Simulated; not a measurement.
# Barriers and T(E) in SiC/AlN/HfN, part 3 of 6

Aim: where the metal's Fermi level sits in the semiconductor's gap in SiC/AlN/HfN, and what the stack passes. The semiconductor is SiC zinc blende(111), undoped, with its far face capped by hydrogen, and the metal is HfN rock salt(111), with AlN wurtzite(0001) between them (whole bilayers). After relaxation the nearest pair at the metal is Hf–Al at 3.00 Å, at a slant. The common net has a side of 3.097 Å, which strains the semiconductor by +0.0 %, the layer between by -1.1 % and the metal by -3.3 %, against typed lattice constants near PBE's. The first steps treat the bulk crystals alone.

PBE DFT, plane waves, PAW files (the session's first sound run).

So far. Step 2 (The strained electrode, electrode SiC zinc blende(111)): Little changed from the start: no atom moved by 0.005 Å and no cell edge by 0.1 %.

### Step 4. Relaxation

System of this step: SiC/AlN/HfN. The cell holds 20 atoms: 3 C, 3 Si, 6 N, 4 Al, 3 Hf and 1 H. Cell: a = 3.097 Å, b = 3.097 Å, c = 39.516 Å, α = 90.0°, β = 90.0°, γ = 120.0°. Vacuum lies along c.

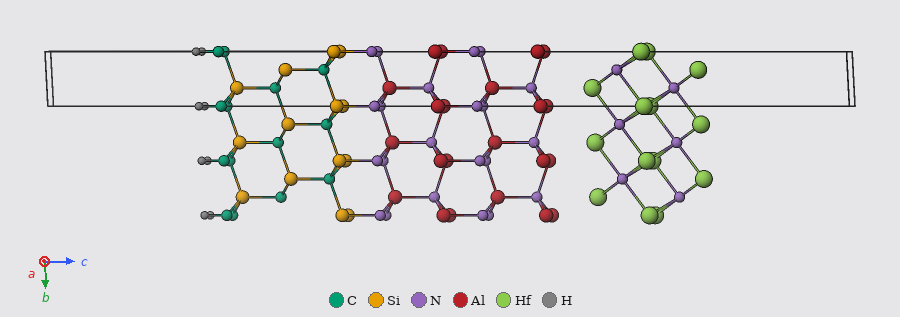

The cell of this step (carbon teal, silicon orange, nitrogen purple, aluminium red, hafnium green, hydrogen grey). Bonds to atoms that aren't drawn are left out. 1×3×1 cells are drawn. Some periodic images of atoms are drawn too.

The bonds at the contact set its dipole, and with it the barrier heights, so the interface is relaxed first in a short slab. The dipole correction removes the field between the unlike outer faces.

The input, input.yaml:

```yaml
crystal:
  lattice:
    - [3.097, 0.0, 0.0]
    - [-1.5485, 2.6820806755, 0.0]
    - [0.0, 0.0, 39.5157944188]
  atoms:
    - { symbol: C, position: [0.0, 0.0, 0.2024506939] }
    - { symbol: Si, position: [0.33333333, 0.66666667, 0.2184497849] }
    - { symbol: C, position: [0.33333333, 0.66666667, 0.266447058] }
    - { symbol: Si, position: [0.66666667, 0.33333333, 0.282446149] }
    - { symbol: C, position: [0.66666667, 0.33333333, 0.3304434221] }
    - { symbol: Si, position: [0.0, 0.0, 0.3464425131] }
    - { symbol: "N", position: [0.0, 0.0, 0.3937653628] }
    - { symbol: Al, position: [0.33333333, 0.66666667, 0.4088664569] }
    - { symbol: "N", position: [0.33333333, 0.66666667, 0.4577530497] }
    - { symbol: Al, position: [0.0, 0.0, 0.4728541438] }
    - { symbol: "N", position: [0.0, 0.0, 0.5217407366] }
    - { symbol: Al, position: [0.33333333, 0.66666667, 0.5368418307] }
    - { symbol: "N", position: [0.33333333, 0.66666667, 0.5857284235] }
    - { symbol: Al, position: [0.0, 0.0, 0.6008295176] }
    - { symbol: Hf, position: [0.33333333, 0.66666667, 0.6621051616] }
    - { symbol: "N", position: [0.66666667, 0.33333333, 0.6959661977] }
    - { symbol: Hf, position: [0.0, 0.0, 0.7298272338] }
    - { symbol: "N", position: [0.33333333, 0.66666667, 0.76368827] }
    - { symbol: Hf, position: [0.66666667, 0.33333333, 0.7975493061] }
    - { symbol: H, position: [0.0, 0.0, 0.1746137235] }
kpoints:
  mp_grid: { grid: [8, 8, 1] }
scf:
  occupations: { method: fermi_dirac, width: 0.1 }
  max_iter: 150
hamiltonian:
  xc: pbe
efield:
  axis: 3
  dipole_correction: true
relax:
  f_tol: 0.04
  max_steps: 60
output:
  forces: true
```

Started as:

```sh
dft run input.yaml --threads 4 --pin off --max-ram 16384MiB --backend cpu --events-out ev --progress --plain --runs-dir out
```

Numbers of over 12 decimals in the logs are rounded to 6 here.

What it wrote:

```text
[...]
Crystal: 20 atoms, lattice volume = 328.234 Å³
Basis set: ecut = 420 eV, 6397 PW (Γ), exchange–correlation on 48×48×540 points (8 copies of the dense FFT grid, shifted against one another)
Bands: 93, of which v1, the nominal top of the filled ones, is band 73 counted from 1 (72 counted from 0)
Symmetry: 6 space group operations
[...]
k-points: 10 of 64 (time reversal used)
[...]
SCF iter   1: F=—  HF=-54311.724770 eV  |F-HF|=—  |Δ(HF+E_count)|=         —  Δρ=6.92e-3  dr2=8.61e0  ethr=1.77e-3  p=-0.077 e·Å  D=-4.27e-2 V/Å  ΔV_dip=1.69 eV  dr2_dipole=4.90e0  V_vac-E_F(+/−)=5.17/3.51 eV  ⟨swp⟩=7.4  Hψ=4571  notcnv=0  defer=34
efield: sawtooth ramp at fractional position 0.9361 (placed from the atoms, in the widest stretch of the axis that holds none; the zero of the levels goes with the place), width 0.1000; the density the first Hamiltonian is built on has a dipole p = -0.077 e·Å; the dipole correction subtracts the counter field D = -4.27e-2 V/Å, which shifts the + side's vacuum level by +1.69 eV against the − side's; the planar-averaged density in the ramp window peaks in size at 3.5e-4 e/Å³
[...]
SCF iter   2: F=—  HF=-55743.697520 eV  |F-HF|=—  |Δ(HF+E_count)|=    1.43e3  Δρ=1.31e0  dr2=3.78e5  ethr=1.77e-3  p=-1.919 e·Å  D=-1.06e0 V/Å  ΔV_dip=41.81 eV  dr2_dipole=5.30e5  V_vac-E_F(+/−)=24.80/-17.01 eV  ⟨swp⟩=45.6  Hψ=41698  notcnv=4  defer=134  recentre
[...]
SCF iter  14: F=-54311.176728 eV  HF=-54311.176744 eV  |F-HF|=1.66e-5  |Δ(HF+E_count)|=   6.21e-6  Δρ=3.93e-5  dr2=1.59e-5  ethr=2.76e-8  p=-0.106 e·Å  D=-5.85e-2 V/Å  ΔV_dip=2.31 eV  dr2_dipole=5.96e-6  V_vac-E_F(+/−)=4.51/2.20 eV  ⟨swp⟩=5.0  Hψ=3554  notcnv=0
WARN: efield: at this solve's end the planar-averaged density reaches 7.19e-5 e/Å³ inside the ramp window [0.9108, 0.0614] (bound 1e-5 e/Å³); the window's nearer edge stands 4.47 Å from this solve's nearest atom along the axis. Its work functions, free energy, forces, stress, dipole, levels and responses can be off, and this figure does not tell by how much. A short vacuum, a low `basis.ecutwfc` or `basis.ecutrho_ratio` and negative occupations (`scf.occupations.method`) can put density there. See the manual's quickstart, § The vacuum guard
SCF 1 converged in 14 iterations: F = -54311.176728 eV  dr2 = 1.59e-5
[...]
relax step   1: F+E_penalty+E_count = -54311.17672768 eV  Δ(F+E_penalty+E_count) = +0.000e0 eV  max|allowed force component| = 1.144e0 eV/Å  Δτ_max = 0.0000 Å  (14 SCF iters, dr2 threshold 4.00e-5 eV, accepted)
[...]
SCF iter   1: F=—  HF=-54311.349361 eV  |F-HF|=—  |Δ(HF+E_count)|=         —  Δρ=5.56e-3  dr2=3.31e-1  ethr=2.21e-4  p=-0.106 e·Å  D=-5.85e-2 V/Å  ΔV_dip=2.31 eV  dr2_dipole=6.86e-2  V_vac-E_F(+/−)=4.52/2.21 eV  ⟨swp⟩=1.9  Hψ=3181  notcnv=0  defer=52
efield: sawtooth ramp at fractional position 0.9361 (handed on by an earlier solve), width 0.1000; the density the first Hamiltonian is built on has a dipole p = -0.106 e·Å; the dipole correction subtracts the counter field D = -5.85e-2 V/Å, which shifts the + side's vacuum level by +2.31 eV against the − side's; the planar-averaged density in the ramp window peaks in size at 7.5e-5 e/Å³
[...]
SCF iter   2: F=—  HF=-54311.372336 eV  |F-HF|=—  |Δ(HF+E_count)|=   2.30e-2  Δρ=4.17e-3  dr2=2.89e-1  ethr=2.21e-4  p=-0.166 e·Å  D=-9.15e-2 V/Å  ΔV_dip=3.61 eV  dr2_dipole=8.01e-3  V_vac-E_F(+/−)=4.51/0.89 eV  ⟨swp⟩=6.4  Hψ=2724  notcnv=0  defer=60
[...]
SCF iter   6: F=-54311.310243 eV  HF=-54311.310271 eV  |F-HF|=2.85e-5  |Δ(HF+E_count)|=   2.23e-5  Δρ=4.17e-5  dr2=2.77e-5  ethr=5.64e-8  p=-0.115 e·Å  D=-6.35e-2 V/Å  ΔV_dip=2.51 eV  dr2_dipole=1.20e-5  V_vac-E_F(+/−)=4.50/1.99 eV  ⟨swp⟩=5.1  Hψ=3412  notcnv=0
[...]
SCF 2 converged in 6 iterations: F = -54311.310243 eV  dr2 = 2.77e-5
relax step   2: F+E_penalty+E_count = -54311.31024292 eV  Δ(F+E_penalty+E_count) = -1.335e-1 eV  max|allowed force component| = 7.019e-1 eV/Å  Δτ_max = 0.0628 Å  (6 SCF iters, dr2 threshold 8.17e-5 eV, accepted)
SCF iter   1: F=—  HF=-54311.431420 eV  |F-HF|=—  |Δ(HF+E_count)|=         —  Δρ=5.90e-3  dr2=4.57e-1  ethr=2.52e-3  p=-0.115 e·Å  D=-6.35e-2 V/Å  ΔV_dip=2.51 eV  dr2_dipole=7.18e-3  V_vac-E_F(+/−)=4.51/2.00 eV  ⟨swp⟩=5.3  Hψ=1971  notcnv=0  defer=59
[...]
SCF iter   7: F=-54311.368593 eV  HF=-54311.368595 eV  |F-HF|=2.02e-6  |Δ(HF+E_count)|=   5.37e-7  Δρ=1.27e-5  dr2=1.85e-6  ethr=2.12e-8  p=-0.118 e·Å  D=-6.53e-2 V/Å  ΔV_dip=2.58 eV  dr2_dipole=7.51e-7  V_vac-E_F(+/−)=4.49/1.91 eV  ⟨swp⟩=4.5  Hψ=2944  notcnv=0
[...]
SCF 3 converged in 7 iterations: F = -54311.368593 eV  dr2 = 1.85e-6
[...]
relax step   3: F+E_penalty+E_count = -54311.36859293 eV  Δ(F+E_penalty+E_count) = -5.835e-2 eV  max|allowed force component| = 4.701e-1 eV/Å  Δτ_max = 0.0746 Å  (7 SCF iters, dr2 threshold 3.08e-5 eV, accepted)
[...]
relax step   4: F+E_penalty+E_count = -54311.37903506 eV  Δ(F+E_penalty+E_count) = -1.044e-2 eV  max|allowed force component| = 3.178e-1 eV/Å  Δτ_max = 0.0346 Å  (5 SCF iters, dr2 threshold 8.32e-5 eV, accepted)
[...]
relax step   5: F+E_penalty+E_count = -54311.38099525 eV  Δ(F+E_penalty+E_count) = -1.960e-3 eV  max|allowed force component| = 1.264e-1 eV/Å  Δτ_max = 0.0167 Å  (5 SCF iters, dr2 threshold 4.53e-5 eV, accepted)
[...]
relax step   6: F+E_penalty+E_count = -54311.38153569 eV  Δ(F+E_penalty+E_count) = -5.404e-4 eV  max|allowed force component| = 2.016e-2 eV/Å  Δτ_max = 0.0048 Å  (5 SCF iters, dr2 threshold 2.53e-6 eV, accepted)
[...]
SCF iter   4: F=-54311.381536 eV  HF=-54311.381536 eV  |F-HF|=1.86e-8  |Δ(HF+E_count)|=   6.13e-9  Δρ=2.20e-6  dr2=2.51e-8  ethr=6.90e-11  p=-0.116 e·Å  D=-6.42e-2 V/Å  ΔV_dip=2.54 eV  dr2_dipole=8.75e-10  V_vac-E_F(+/−)=4.48/1.95 eV  ⟨swp⟩=5.0  Hψ=3160  notcnv=0
[...]
SCF 7 converged in 4 iterations: F = -54311.381536 eV  dr2 = 2.51e-8
relax step   7: F+E_penalty+E_count = -54311.38153616 eV  Δ(F+E_penalty+E_count) = -4.766e-7 eV  max|allowed force component| = 2.008e-2 eV/Å  Δτ_max = 0.0000 Å  (4 SCF iters, accepted)
NSCF: frozen V_eff on 10 k-points
the band table was solved once a step of the walk had ended and its energy, with any forces and stress, was formed, with the checks that follow a solve (5606 applications of the Hamiltonian). They found nothing against the state; the energy, forces and stress were not computed again (output.eigenvalues in the input reference)
SCF converged after 4 iterations
Free energy (F): -54311.381536 eV
[...]
Internal energy: -54311.264226 eV  (E = F + TS)
E sigma→0 (E₀):  -54311.322881 eV
Entropy (-TS):   -0.117311 eV (-5.866 meV/atom)
Fermi energy:    8.474323 eV
Dipole field:    D = -0.064243 V/Å  (p = -0.116533 e·Å, saw-weighted, corrected)
Work function:   Φ+ = 4.4828 eV   Φ− = 1.9458 eV
Levels:          The Fermi level and band energies are counted from a zero that moves with the ramp; work functions are not
Vacuum region:   at the solve's end the planar-averaged density reaches 8.65e-5 e/Å³ inside the ramp window [0.9108, 0.0614] (bound 1e-5 e/Å³)
[...]
--- Forces (eV/Å), atoms counted from 1 ---
  atom   1  C     -0.00000000     0.00000000     0.00225415
  atom   2  Si     0.00000000    -0.00000000    -0.00194554
  atom   3  C     -0.00000000     0.00000000     0.00417657
  atom   4  Si     0.00000000    -0.00000000    -0.00324974
  atom   5  C     -0.00000000     0.00000000     0.00367651
  atom   6  Si     0.00000000    -0.00000000     0.01047969
  atom   7  N     -0.00000000     0.00000000    -0.00807708
  atom   8  Al     0.00000000    -0.00000000    -0.02007192
  atom   9  N      0.00000000     0.00000000     0.01028820
  atom  10  Al    -0.00000000     0.00000000     0.00944574
  atom  11  N      0.00000000     0.00000000    -0.00626848
  atom  12  Al     0.00000000    -0.00000000     0.00484308
  atom  13  N      0.00000000    -0.00000000    -0.00519520
  atom  14  Al    -0.00000000     0.00000000     0.00381577
  atom  15  Hf    -0.00000000     0.00000000     0.00208532
  atom  16  N      0.00000000    -0.00000000     0.00180732
  atom  17  Hf     0.00000000     0.00000000    -0.00196198
  atom  18  N     -0.00000000     0.00000000    -0.00232855
  atom  19  Hf     0.00000000    -0.00000000    -0.00039173
  atom  20  H      0.00000000    -0.00000000    -0.00322857
  max |Σ_I F_I| component: 1.54e-4 eV/Å
--- Band table (eV; the first three rows and the last of 10) ---
  k-point 0: bands = [... 69 lower, 6.1780, 7.0584, 8.1714, 9.0298, 9.2663, 9.2663, 9.6582, 9.8391, ... 16 higher]
  k-point 1: bands = [... 69 lower, 6.3169, 6.8789, 8.1519, 8.5921, 9.4580, 9.7173, 9.9659, 10.0193, ... 16 higher]
  k-point 2: bands = [... 69 lower, 6.2295, 6.8987, 7.5471, 8.5662, 9.6515, 9.7853, 10.0177, 10.5520, ... 16 higher]
  k-point 9: bands = [... 69 lower, 7.0316, 7.6154, 8.1115, 8.7182, 9.8506, 10.0107, 10.6638, 10.7375, ... 16 higher]
--- Relaxed structure (7 steps of the walk, 7 accepted, 0 SCFs on fresh bases) ---
  F+E_penalty+E_count = -54311.38153616 eV   max|allowed force component| = 2.008e-2 eV/Å
  atoms:
    - { symbol: C, position: [3.751859222441265e-17, -4.2188475233540864e-17, 0.203533] }
    - { symbol: Si, position: [0.333333, 0.666667, 0.218563] }
    - { symbol: C, position: [0.333333, 0.666667, 0.266603] }
    - { symbol: Si, position: [0.666667, 0.333333, 0.282200] }
    - { symbol: C, position: [0.666667, 0.333333, 0.330627] }
    - { symbol: Si, position: [3.648775463587821e-17, -4.2188475233540864e-17, 0.345342] }
    - { symbol: N, position: [3.586254330644808e-17, -4.2188475233540864e-17, 0.391341] }
    - { symbol: Al, position: [0.333333, 0.666667, 0.408269] }
    - { symbol: N, position: [0.333333, 0.666667, 0.455617] }
    - { symbol: Al, position: [3.689056448753095e-17, -4.2188475233540846e-17, 0.472607] }
    - { symbol: N, position: [3.618722222980722e-17, -4.218847523354081e-17, 0.520004] }
    - { symbol: Al, position: [0.333333, 0.666667, 0.536958] }
    - { symbol: N, position: [0.333333, 0.666667, 0.584286] }
    - { symbol: Al, position: [3.74901170228878e-17, -4.218847523354072e-17, 0.601852] }
    - { symbol: Hf, position: [0.333333, 0.666667, 0.662807] }
    - { symbol: N, position: [0.666667, 0.333333, 0.697642] }
    - { symbol: Hf, position: [3.77124702512662e-17, -4.218847523354094e-17, 0.731320] }
    - { symbol: N, position: [0.333333, 0.666667, 0.764450] }
    - { symbol: Hf, position: [0.666667, 0.333333, 0.799242] }
    - { symbol: H, position: [3.7448306750989667e-17, -4.218847523354087e-17, 0.175547] }
```

The job ended after 78 s (4 threads of Arm Neoverse V1, shared host; peak memory 1.1 GiB; 5 min of CPU time).

The steps of the relaxation:

```csv
step,energy less that of the first step (eV),largest force component (eV/Å)
1,0.0000,1.1436
2,-0.1335,0.7019
3,-0.1919,0.4701
4,-0.2023,0.3178
5,-0.2043,0.1264
6,-0.2048,0.0202
7,-0.2048,0.0201
```

The run keeps the 6 symmetry operations that it works with, so distortions that break them were not tested.

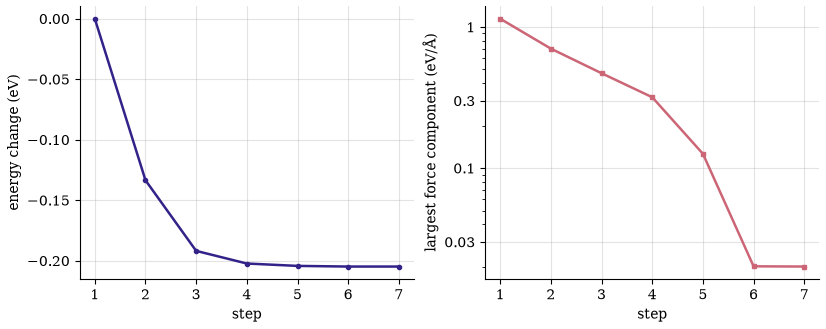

Energy and largest force along the relaxation.

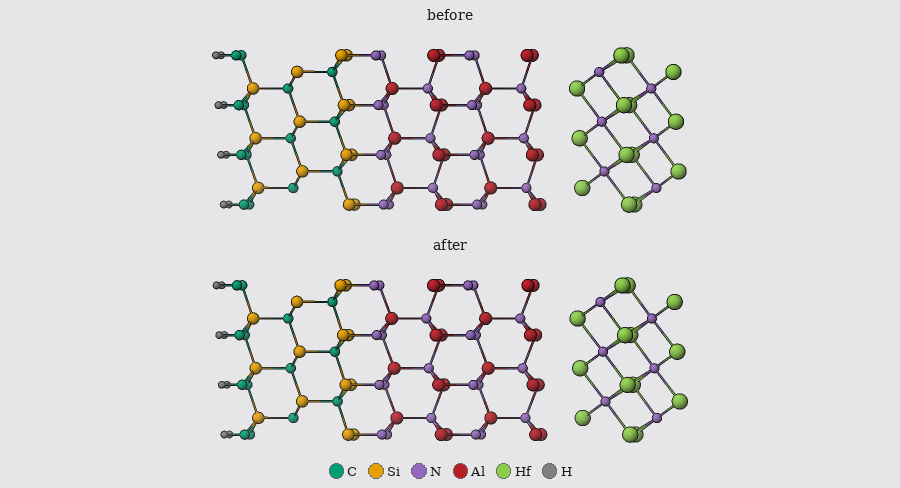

Before and after, at one scale. Bonds to atoms that aren't drawn are left out.

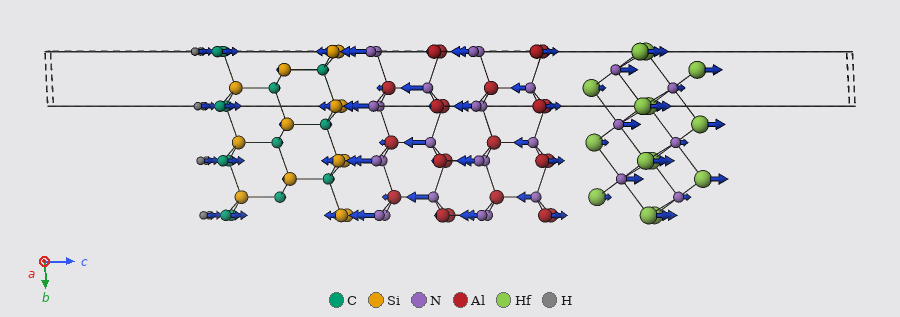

Displacements in the relaxation, exaggerated; the longest in the cell stands for 0.10 Å. Bonds to atoms that aren't drawn are left out. 1×3×1 cells are drawn. Some periodic images of atoms are drawn too.

The atoms that moved most (Å):

```csv
atom,dx,dy,dz,length
N7,0.000,0.000,-0.096,0.096
N9,0.000,0.000,-0.084,0.084
N11,0.000,0.000,-0.069,0.069
Hf19,0.000,0.000,0.067,0.067
N16,0.000,0.000,0.066,0.066
Hf17,0.000,0.000,0.059,0.059
N13,0.000,0.000,-0.057,0.057
Si6,0.000,0.000,-0.043,0.043
```

Final coordinates:

```cif
data_structure
_symmetry_space_group_name_H-M 'P 1'
_symmetry_Int_Tables_number 1
_cell_length_a 3.0970
_cell_length_b 3.0970
_cell_length_c 39.5158
_cell_angle_alpha 90.000
_cell_angle_beta 90.000
_cell_angle_gamma 120.000
_cell_volume 328.23
loop_
_atom_site_label
_atom_site_type_symbol
_atom_site_fract_x
_atom_site_fract_y
_atom_site_fract_z
_atom_site_occupancy
C1 C 0.00000 0.00000 0.20353 1
Si2 Si 0.33333 0.66667 0.21856 1
C3 C 0.33333 0.66667 0.26660 1
Si4 Si 0.66667 0.33333 0.28220 1
C5 C 0.66667 0.33333 0.33063 1
Si6 Si 0.00000 0.00000 0.34534 1
N7 N 0.00000 0.00000 0.39134 1
Al8 Al 0.33333 0.66667 0.40827 1
N9 N 0.33333 0.66667 0.45562 1
Al10 Al 0.00000 0.00000 0.47261 1
N11 N 0.00000 0.00000 0.52000 1
Al12 Al 0.33333 0.66667 0.53696 1
N13 N 0.33333 0.66667 0.58429 1
Al14 Al 0.00000 0.00000 0.60185 1
Hf15 Hf 0.33333 0.66667 0.66281 1
N16 N 0.66667 0.33333 0.69764 1
Hf17 Hf 0.00000 0.00000 0.73132 1
N18 N 0.33333 0.66667 0.76445 1
Hf19 Hf 0.66667 0.33333 0.79924 1
H20 H 0.00000 0.00000 0.17555 1
```

This step gave:

* free energy: -54311.3815 eV
* Fermi energy: 8.474 eV

The largest force component on a free atom ends at 0.020 eV/Å. At one or more of this run's solves the program warned of density in the dipole ramp over its bound, where dipole, forces and levels can be off.

(Continued in part 4 of 6.)

[Logs are printed without paths, hosts, clocks, repeated set-up lines and the standing remarks that a program may print on its own settings, such as how far it seeks lower states.]

[Hosts, paths, dates, database ids (printed as entryN), source tags and the programs' standing remarks are cut or masked in the printed files.]
